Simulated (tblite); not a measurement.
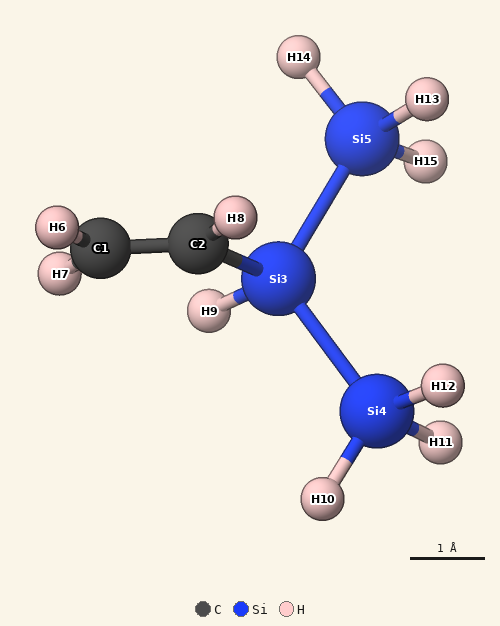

Fig. 1: The input geometry (ball-and-stick view, seen at a tilt; atoms are numbered from 1 in the order of the input).

**Molecular dynamics of C2H10Si3 (part 1 of 2)**

The run: molecular dynamics of C2H10Si3, SMILES C=C[SiH]([SiH3])[SiH3]. Method and program: GFN2-xTB Langevin dynamics, gas phase (tblite 0.8.0).

**Input**
```
{"job": {"kind": "md", "xc": "GFN2-xTB", "basis": "xTB", "temperature": 200, "steps": 2000, "every": 50}, "charge": 0, "multiplicity": 1}
C     -1.666748    -2.081260    -0.304937
C     -0.968729    -1.168226     0.351163
Si     0.139498     0.137579    -0.445330
Si     2.328602    -0.237432     0.241991
Si    -0.727977     2.238323     0.044774
H     -2.290926    -2.812397     0.187796
H     -1.642413    -2.136099    -1.381442
H     -1.032844    -1.159696     1.434248
H      0.033719    -0.108278    -1.901100
H      2.859291    -1.560405    -0.096930
H      3.240504     0.741162    -0.357612
H      2.475484    -0.100636     1.694512
H     -0.741080     2.500230     1.487421
H     -2.100039     2.458892    -0.419611
H      0.089245     3.296232    -0.556855
```

The first line tells a small driver script what to run in tblite; the rest is the geometry in Å.

Command:
```bash
OMP_NUM_THREADS=1 python <driver script> task.json out
```

**Log**
```
t/fs     T/K      E/eV
    0.0   159.5   -394.41167
   25.0   109.9   -394.18687
   50.0   156.4   -394.20478
   75.0   145.7   -394.14245
  100.0   111.2   -394.08125
  125.0   173.7   -394.15837
  150.0   193.7   -394.09865
  175.0   203.9   -394.09716
  200.0   153.1   -394.02157
  225.0   172.6   -394.07443
  250.0   205.9   -394.11302
  275.0   156.0   -394.13550
  300.0   188.5   -394.12142
  325.0   213.5   -394.18500
  350.0   154.6   -394.04160
  375.0   228.0   -394.15937
  400.0   201.4   -394.06747
  425.0   195.4   -394.19554
  450.0   209.3   -394.18437
  475.0   163.5   -394.17793
  500.0   193.7   -394.18135
  525.0   167.9   -394.11429
  550.0   117.0   -394.02959
  575.0   155.0   -394.07553
  600.0   176.2   -394.16051
  625.0   243.3   -394.17069
  650.0   235.4   -394.16299
  675.0   177.4   -394.01781
  700.0   221.9   -394.03355
  725.0   230.5   -394.08820
  750.0   252.0   -393.99740
  775.0   244.6   -394.06284
  800.0   199.2   -394.05208
  825.0   208.9   -394.16581
  850.0   199.9   -394.05687
  875.0   172.8   -394.01248
  900.0   164.5   -393.99381
  925.0   222.8   -394.12002
  950.0   212.6   -394.04267
  975.0   173.3   -394.06590
 1000.0   203.0   -394.07523
```

**Trajectory as extended XYZ (Å, eV, eV/Å), 31 of the 41 frames kept, from step=0 to step=40**
```
15
Properties=species:S:1:pos:R:3:forces:R:3 step=0 time_fs=0.0 energy=-394.41167 temperature=159.5
C    -1.6667   -2.0813   -0.3049    0.0043   0.0058  -0.0020
C    -0.9687   -1.1682    0.3512   -0.0013   0.0078   0.0007
Si    0.1395    0.1376   -0.4453    0.0046   0.0065  -0.0007
Si    2.3286   -0.2374    0.2420   -0.0022  -0.0042  -0.0012
Si   -0.7280    2.2383    0.0448   -0.0034  -0.0027   0.0001
H    -2.2909   -2.8124    0.1878    0.0054   0.0068  -0.0026
H    -1.6424   -2.1361   -1.3814   -0.0028  -0.0065  -0.0017
H    -1.0328   -1.1597    1.4342    0.0050   0.0011   0.0019
H     0.0337   -0.1083   -1.9011   -0.0049  -0.0066   0.0016
H     2.8593   -1.5604   -0.0969   -0.0004  -0.0023  -0.0008
H     3.2405    0.7412   -0.3576   -0.0009  -0.0002   0.0028
H     2.4755   -0.1006    1.6945   -0.0037   0.0021   0.0000
H    -0.7411    2.5002    1.4874    0.0029  -0.0038   0.0019
H    -2.1000    2.4589   -0.4196   -0.0009  -0.0010  -0.0020
H     0.0892    3.2962   -0.5569   -0.0015  -0.0025   0.0018
15
Properties=species:S:1:pos:R:3:forces:R:3 step=1 time_fs=25.0 energy=-394.18687 temperature=109.9
C    -1.7121   -2.0800   -0.2866   -0.9367  -0.6951  -1.5944
C    -0.9252   -1.1890    0.2732    0.1198   0.0803   1.0589
Si    0.1467    0.1643   -0.4752   -0.1053  -0.2309  -0.0785
Si    2.2982   -0.2404    0.2918    0.8249   0.6097  -0.0164
Si   -0.7314    2.2380    0.0298    0.0729   0.3864   0.1073
H    -2.2385   -2.9289    0.2134    0.5199   1.0138  -0.3225
H    -1.9158   -2.0063   -1.4000    0.3360  -0.2820   1.3845
H    -0.8137   -1.2280    1.3629   -0.0071  -0.2056  -0.1580
H     0.0055   -0.0948   -1.9169    0.1107   0.0430  -0.1747
H     2.8993   -1.5601    0.0889   -0.0980  -0.0558  -0.0779
H     3.2055    0.7207   -0.4798   -0.4548  -0.5110   0.5067
H     2.5480    0.0029    1.7535   -0.2082   0.0195  -0.5464
H    -0.7378    2.4909    1.5065   -0.0208   0.0066  -0.5791
H    -2.0842    2.4123   -0.5078   -0.0597   0.0003   0.1670
H     0.0453    3.2876   -0.6806   -0.0938  -0.1793   0.3235
15
Properties=species:S:1:pos:R:3:forces:R:3 step=3 time_fs=75.0 energy=-394.14245 temperature=145.7
C    -1.8080   -2.0082   -0.3114    0.9614   0.0565   0.6536
C    -0.8824   -1.2425    0.2711   -0.5284  -0.8524   0.3282
Si    0.0610    0.1579   -0.5151   -0.7023   0.7065   0.1027
Si    2.1289   -0.1435    0.3064    1.6490   0.6360   0.8279
Si   -0.8181    2.2647   -0.0362   -1.0163  -0.3303   0.0897
H    -2.1885   -2.8713    0.1921   -0.3301  -0.2479   0.2393
H    -2.1101   -1.9259   -1.3261   -0.1556   0.3964  -0.4736
H    -0.5763   -1.5199    1.2929   -0.3053   0.2096  -0.3931
H    -0.0187   -0.1669   -1.9110   -0.0153  -0.0485  -0.8854
H     2.7839   -1.4120    0.1315    0.1365  -0.5813  -0.2582
H     3.2431    0.8195   -0.0018   -0.5698  -0.2384  -0.1153
H     2.1222   -0.0459    1.7799   -0.1817   0.0384  -0.0395
H    -0.7418    2.5006    1.3993    0.0897   0.0499   0.1915
H    -2.2774    2.5475   -0.3338    0.7454  -0.1922  -0.0128
H    -0.0136    3.2609   -0.6914    0.2227   0.3978  -0.2553
15
Properties=species:S:1:pos:R:3:forces:R:3 step=4 time_fs=100.0 energy=-394.08125 temperature=111.2
C    -1.8402   -1.9702   -0.2907   -0.7339  -0.5019  -0.7415
C    -0.9035   -1.2572    0.3095   -0.2577   0.1829   0.0622
Si   -0.0202    0.2016   -0.5578    0.2989  -0.6230  -0.2366
Si    2.1088   -0.1004    0.3201   -0.2322  -0.1036  -0.2885
Si   -0.8398    2.2798   -0.0166    0.3846   0.4985   0.1722
H    -2.3434   -2.8743    0.0843    0.3904   0.5719   0.1767
H    -2.2022   -1.7158   -1.3010    0.4107  -0.0654   0.5550
H    -0.6318   -1.5161    1.3459    0.0127   0.1210  -0.5800
H    -0.0858    0.0483   -2.1054   -0.0317  -0.0497   0.9955
H     2.7990   -1.2637   -0.2406    0.0588  -0.0231   0.2299
H     2.7767    1.0573   -0.2357    0.4646   0.3030   0.1033
H     2.1697   -0.0815    1.7937    0.0981  -0.0478  -0.2757
H    -0.6636    2.6924    1.4087    0.0256  -0.1010  -0.5071
H    -2.2485    2.1795   -0.2448   -0.8229   0.1697  -0.0346
H    -0.3604    3.3817   -0.9032   -0.0661  -0.3314   0.3693
15
Properties=species:S:1:pos:R:3:forces:R:3 step=5 time_fs=125.0 energy=-394.15837 temperature=173.7
C    -1.9329   -1.9631   -0.2379   -0.8534  -0.0378   0.2406
C    -0.9668   -1.2097    0.2856   -1.0072  -0.4569  -0.2534
Si   -0.0617    0.2030   -0.5459    0.2799   0.4334   1.0482
Si    2.1146   -0.0633    0.2664    0.2304  -0.0427  -0.4705
Si   -0.9053    2.3168   -0.0045   -0.0832   0.3656  -0.0876
H    -2.4675   -2.7727    0.3094    0.6761   0.6608  -0.3148
H    -2.4129   -1.7481   -1.1987    0.6110  -0.1321   0.2337
H    -0.7047   -1.4106    1.3040    0.2871  -0.2196   0.4020
H    -0.1020   -0.1704   -1.9146   -0.0913  -0.1089  -1.2159
H     2.8000   -1.2868   -0.1987   -0.0644   0.1924  -0.0853
H     2.9869    1.0852   -0.0309   -0.0871  -0.1190  -0.0790
H     2.2061   -0.2076    1.6977   -0.1197   0.0083   0.5387
H    -0.2655    2.6690    1.2660   -0.0746  -0.0319   0.1818
H    -2.3643    2.6447    0.1765    0.6409  -0.2400  -0.2107
H    -0.2845    3.3221   -0.9143   -0.3445  -0.2715   0.0723
15
Properties=species:S:1:pos:R:3:forces:R:3 step=7 time_fs=175.0 energy=-394.09716 temperature=203.9
C    -1.9677   -1.9368   -0.2839   -0.6229  -1.0405  -0.1912
C    -1.1172   -1.2117    0.3980    0.5523   0.8171  -0.4207
Si   -0.1641    0.1785   -0.4712    1.2873   0.3624   2.6413
Si    2.1457    0.0020    0.1410   -0.8524  -0.8602  -0.3117
Si   -0.9697    2.2998    0.0369    0.4019  -0.0144  -0.1472
H    -2.5850   -2.7195    0.1363    0.0496  -0.0234   0.2246
H    -2.0653   -1.8800   -1.3502   -0.0417   0.3253  -0.2312
H    -0.9793   -1.3661    1.4463   -0.0936  -0.0173   0.4475
H    -0.4007    0.0039   -1.8210   -0.3032  -0.4069  -2.1908
H     2.7733   -1.0688   -0.6846   -0.0437   0.2755   0.3879
H     2.8217    1.2247   -0.1897    0.3171   0.4648  -0.0328
H     2.3198   -0.2847    1.5812    0.0595   0.0340  -0.3156
H    -0.4464    2.9452    1.2738   -0.1644  -0.1482  -0.4874
H    -2.3995    2.1368    0.1529   -0.4564   0.2534   0.1183
H    -0.6950    3.1159   -1.1807   -0.0895  -0.0216   0.5089
15
Properties=species:S:1:pos:R:3:forces:R:3 step=8 time_fs=200.0 energy=-394.02157 temperature=153.1
C    -1.9719   -1.9767   -0.3539   -1.2254  -1.1678   1.2074
C    -1.2075   -1.1740    0.3496    0.7613   0.2727   0.3391
Si   -0.0843    0.1697   -0.4192   -1.7057   0.0017  -1.1940
Si    2.0980   -0.0091    0.0450    1.2297   0.6207  -0.5475
Si   -1.0411    2.2644    0.0528   -0.6507  -0.3628  -0.1823
H    -2.6399   -2.7329    0.1302    0.6937   0.6085  -0.3042
H    -2.0943   -1.9615   -1.3954    0.1265   0.2825  -1.0521
H    -1.1700   -1.3439    1.4335   -0.0158   0.2628  -0.3689
H    -0.2918   -0.0171   -1.9902    0.1822   0.0690   1.1253
H     2.9790   -0.8053   -0.7857    0.0028  -0.3420  -0.4480
H     2.7222    1.3276   -0.1280   -0.2199  -0.0931   0.0884
H     2.5565   -0.4423    1.3145    0.0407  -0.2712   1.1332
H    -0.5152    2.8641    1.2442    0.1473   0.0161   0.8656
H    -2.5368    2.3234    0.1230    0.5342  -0.1228   0.0329
H    -0.6847    3.3459   -0.8282    0.0991   0.2257  -0.6950
15
Properties=species:S:1:pos:R:3:forces:R:3 step=9 time_fs=225.0 energy=-394.07443 temperature=172.6
C    -2.0361   -1.9801   -0.4391    1.3477   0.6984   0.3856
C    -1.1981   -1.1872    0.2590   -1.2665  -0.5025  -0.5756
Si   -0.1341    0.1575   -0.4710    0.6810   0.7946   1.2753
Si    2.2043   -0.0008    0.0031   -0.5674  -0.3554   0.3902
Si   -1.0669    2.2582    0.0549    0.3933  -0.6470  -0.1985
H    -2.5764   -2.7680    0.0419   -0.4319  -0.0669   0.0326
H    -2.0606   -1.9362   -1.5229    0.0163  -0.1135   0.2692
H    -1.2846   -1.1906    1.3332    0.1802  -0.3325   0.2347
H    -0.2024   -0.0941   -1.8502   -0.1883  -0.2132  -1.6572
H     2.8958   -0.7597   -1.0824   -0.0735   0.3505   0.4533
H     2.7238    1.3951    0.1259    0.0024  -0.5789  -0.0161
H     2.3698   -0.7760    1.3072    0.1242   0.5274  -0.7576
H    -0.7434    2.5112    1.4573    0.2096   0.2771   0.0153
H    -2.5075    2.4116    0.0492   -0.3077   0.0466  -0.1864
H    -0.4752    3.1632   -0.9472   -0.1196   0.1151   0.3352
15
Properties=species:S:1:pos:R:3:forces:R:3 step=11 time_fs=275.0 energy=-394.13550 temperature=156.0
C    -2.0213   -1.9986   -0.5757   -0.8019  -0.5376   0.7483
C    -1.2537   -1.1811    0.1011    1.3247  -0.1133   1.5663
Si   -0.1540    0.2004   -0.5159    0.2447   0.5352   0.3020
Si    2.1002   -0.0852   -0.0378   -0.4415   0.4415   0.8396
Si   -1.0299    2.2847    0.0950   -0.8423  -0.0650   0.0653
H    -2.6206   -2.7534   -0.0591    0.3172   0.0514  -0.3583
H    -2.1833   -1.8848   -1.6129   -0.1975   0.1142  -0.7398
H    -1.0177   -1.4187    1.1719   -0.6912   0.2139  -0.7464
H    -0.2033    0.0799   -1.9359   -0.2094  -0.0139  -1.1807
H     3.1070   -0.2339   -1.0540    0.2256  -0.0025  -0.4184
H     2.3890    1.1796    0.7019    0.1798  -0.3587  -0.1469
H     2.3035   -1.2078    0.8727    0.0856  -0.0598   0.1095
H    -1.2722    2.3841    1.5504    0.1507  -0.0174  -0.1553
H    -2.4243    2.4854   -0.4641    0.6987  -0.0286   0.1431
H    -0.2225    3.4555   -0.2747   -0.0432  -0.1596  -0.0283
15
Properties=species:S:1:pos:R:3:forces:R:3 step=12 time_fs=300.0 energy=-394.12142 temperature=188.5
C    -1.9263   -1.9481   -0.6039   -0.1746  -1.1767  -1.2185
C    -1.1874   -1.1810    0.1582    0.6737   0.8569   0.6854
Si   -0.1439    0.2562   -0.6265   -0.5094  -0.4324   0.0084
Si    2.0769   -0.0898    0.0166   -0.1626  -0.5172  -0.1676
Si   -1.0178    2.2564    0.1035    0.3823   0.1722   0.1159
H    -2.3412   -2.8980   -0.2757   -0.3153   0.3420   0.1464
H    -2.0100   -1.8113   -1.6988    0.1011   0.0968   0.8300
H    -1.1521   -1.4024    1.2592    0.1581   0.2994  -1.1287
H    -0.4524    0.2388   -2.1462    0.3069  -0.2015   0.8482
H     2.7619   -0.1771   -1.2781    0.2658   0.0032   0.1378
H     2.6405    1.0003    0.8141   -0.0097   0.0130  -0.0433
H     2.3685   -1.3498    0.7698   -0.1147   0.4320  -0.2660
H    -1.4708    2.0830    1.4761   -0.1875   0.1088   0.1351
H    -2.0833    2.7340   -0.7461   -0.3908   0.1412  -0.0914
H    -0.0615    3.3784    0.1421   -0.0234  -0.1378   0.0083
15
Properties=species:S:1:pos:R:3:forces:R:3 step=13 time_fs=325.0 energy=-394.18500 temperature=213.5
C    -1.8548   -1.9488   -0.5865    0.1597   0.1834   0.3617
C    -1.0719   -1.0962    0.0717   -1.1578  -0.6405  -0.8294
Si   -0.1032    0.2788   -0.6756    0.9276   0.3372  -0.3126
Si    2.0893   -0.0937    0.0624   -0.0381  -0.5470  -0.9943
Si   -1.0908    2.2046    0.1175   -0.0042   0.0552   0.4397
H    -2.4290   -2.6797   -0.0497   -0.2295  -0.2035   0.0394
H    -1.9771   -1.9653   -1.6535    0.2739   0.0159  -0.1164
H    -1.1689   -1.0986    1.1274    0.2463  -0.1803   0.8868
H    -0.0533    0.0671   -2.1363   -0.1787   0.0944  -0.0351
H     3.1347   -0.0682   -0.9844   -0.2502  -0.1074  -0.0456
H     2.5884    0.9098    0.9158    0.2598   0.9696   0.9178
H     2.3171   -1.3501    0.7599   -0.0680  -0.2087   0.0952
H    -1.9139    1.9703    1.3258    0.2249  -0.0515  -0.1003
H    -1.9742    3.0339   -0.6677   -0.1899   0.1415  -0.4244
H     0.0371    3.0609    0.4833    0.0241   0.1417   0.1175
15
Properties=species:S:1:pos:R:3:forces:R:3 step=15 time_fs=375.0 energy=-394.15937 temperature=228.0
C    -1.8636   -1.9066   -0.3880   -0.1934  -0.8100  -1.2878
C    -1.0364   -1.0300    0.1279    0.1671  -0.4233   1.3507
Si   -0.0595    0.3145   -0.6793    0.4793   0.0177  -0.4742
Si    2.0855   -0.2025    0.1458   -0.3247  -0.2744   0.0995
Si   -0.9894    2.2909    0.0873    0.5202   0.2242   0.6919
H    -2.2671   -2.7479    0.1672   -0.1092   0.2705  -0.1186
H    -2.0477   -1.9156   -1.4805   -0.1149   0.0618   0.8594
H    -0.7973   -1.1617    1.1946   -0.2448   0.1541  -0.2420
H    -0.2573   -0.0176   -2.1496    0.1705   0.3611   0.4822
H     3.0683    0.0655   -0.8742    0.3764   0.0362  -0.2957
H     2.4699    0.5892    1.3107   -0.0491   0.1603   0.0823
H     2.2915   -1.5966    0.6141   -0.1195   0.2635  -0.2049
H    -2.3391    2.2048    0.6100   -0.2524  -0.1375   0.1597
H    -1.0803    3.1929   -1.0131   -0.0554   0.5992  -0.6885
H    -0.2154    3.0694    1.1271   -0.2502  -0.5034  -0.4140
15
Properties=species:S:1:pos:R:3:forces:R:3 step=16 time_fs=400.0 energy=-394.06747 temperature=201.4
C    -1.9155   -1.9244   -0.3776   -0.0120  -0.6342   0.1957
C    -1.0264   -1.1304    0.1982    0.1614   0.2595   0.9843
Si   -0.0762    0.3356   -0.5979   -0.0139  -0.8653   0.3465
Si    2.0416   -0.2165    0.1655    0.8383   0.3029  -1.2266
Si   -0.8861    2.3609    0.1079   -0.6948   0.4197  -0.5396
H    -2.4504   -2.7477    0.1647    0.5594   0.8788  -0.6945
H    -2.0564   -1.8378   -1.4544   -0.3116  -0.1260   0.4153
H    -0.7928   -1.2656    1.2976   -0.4304   0.1267  -1.1348
H    -0.0855    0.1852   -2.0405   -0.1515  -0.0893  -0.4869
H     3.1518    0.3083   -0.7651   -0.6946  -0.5594   0.3912
H     2.4051    0.5397    1.3166    0.0665   0.3434   0.9116
H     2.2613   -1.6338    0.4611    0.0563   0.0465  -0.0592
H    -2.3594    2.5513    0.2707    0.4731  -0.1539  -0.0025
H    -0.4615    3.5560   -0.6566   -0.0144  -0.2820   0.0878
H    -0.2325    2.4114    1.3800    0.1683   0.3328   0.8117
15
Properties=species:S:1:pos:R:3:forces:R:3 step=17 time_fs=425.0 energy=-394.19554 temperature=195.4
C    -1.9610   -1.9346   -0.3891    0.5443   0.9756   0.3024
C    -1.1085   -1.1296    0.2446   -0.4361  -0.3408   0.1401
Si   -0.1332    0.2958   -0.4613    0.1154   0.5845  -0.6807
Si    2.0827   -0.1689    0.1324   -0.2331  -0.5830   0.7349
Si   -0.8693    2.4274    0.1851    0.4576  -0.0380  -0.1174
H    -2.4386   -2.7309    0.1197   -0.3871  -0.5881   0.2137
H    -2.2501   -1.7511   -1.4055    0.1044  -0.1049  -0.2028
H    -0.9220   -1.3008    1.3068   -0.0384  -0.1749  -0.2104
H    -0.3940    0.2800   -1.9671    0.1809  -0.1143   0.5877
H     3.0578    0.3110   -0.8438    0.0920   0.1709   0.1929
H     2.3330    0.2117    1.6002   -0.0045  -0.0304  -1.0270
H     2.2770   -1.6496    0.1605    0.0195   0.3687  -0.0222
H    -2.2595    2.7271   -0.1548    0.0225   0.0957  -0.0893
H     0.0721    3.3443   -0.5589   -0.5242  -0.2249   0.4150
H    -0.7814    2.6994    1.6350    0.0868   0.0037  -0.2371
15
Properties=species:S:1:pos:R:3:forces:R:3 step=19 time_fs=475.0 energy=-394.17793 temperature=163.5
C    -2.0114   -1.8080   -0.4048   -0.9926  -0.5562   0.5038
C    -1.3276   -0.9751    0.3619    0.1889  -0.1525   0.0804
Si   -0.1767    0.3195   -0.3559    0.3081   0.3599  -1.1935
Si    2.0805   -0.0729    0.0333    0.1253   0.1040  -1.0572
Si   -0.8673    2.4931    0.1947   -0.3184  -0.5454  -0.0313
H    -2.7344   -2.5322    0.0456    0.7534   0.5144  -0.5920
H    -1.9744   -1.7585   -1.4869   -0.0253  -0.0613   0.2935
H    -1.3856   -1.0771    1.4474   -0.0971   0.0774  -0.2732
H    -0.3103    0.1992   -1.8932   -0.0453  -0.0308   0.7514
H     2.8018    0.9440   -0.8120   -0.2075  -0.3643   0.4619
H     2.3026    0.1371    1.4241    0.2993   0.2694   0.8638
H     2.7957   -1.3331   -0.2367   -0.2101   0.0555  -0.0716
H    -1.7293    3.2089   -0.7720    0.2252  -0.1219   0.2259
H     0.2444    3.3353    0.5919    0.1926   0.2087  -0.0578
H    -1.6295    2.2581    1.4223   -0.1967   0.2431   0.0959
15
Properties=species:S:1:pos:R:3:forces:R:3 step=20 time_fs=500.0 energy=-394.18135 temperature=193.7
C    -2.0952   -1.7161   -0.4145    0.1228   0.0447   0.4653
C    -1.4864   -0.7970    0.3120    0.5027   0.2674   0.8232
Si   -0.1681    0.3429   -0.4263   -0.1015   0.0083   0.6984
Si    2.0723   -0.0376    0.0402   -0.3390   0.2853   0.8048
Si   -0.8735    2.4235    0.2144   -0.8956   1.1015  -0.1605
H    -2.8187   -2.3938   -0.0231   -0.4273  -0.2522   0.2032
H    -1.8460   -1.8548   -1.4429    0.0480   0.0209  -0.3680
H    -1.6813   -0.6472    1.4035   -0.1159  -0.3916  -1.0079
H    -0.3620    0.1182   -1.8253   -0.0763  -0.0583  -1.0046
H     2.9317    0.9274   -0.6250    0.1162   0.0678  -0.1386
H     2.3224    0.1231    1.4994   -0.0294  -0.0253  -0.3425
H     2.4672   -1.3787   -0.2817    0.2869  -0.5170  -0.1908
H    -1.3589    3.3215   -0.9040    0.2794  -0.4548   0.4350
H     0.3040    3.1055    0.7531   -0.0229   0.1198   0.1466
H    -2.0187    2.5817    1.1934    0.6520  -0.2166  -0.3633
```

Cost: the tblite run behind this (15 atoms in its input) took 49 s on one thread of Intel Xeon at 2.5 GHz, with a peak memory of 0.18 GiB. The host was shared with other jobs.
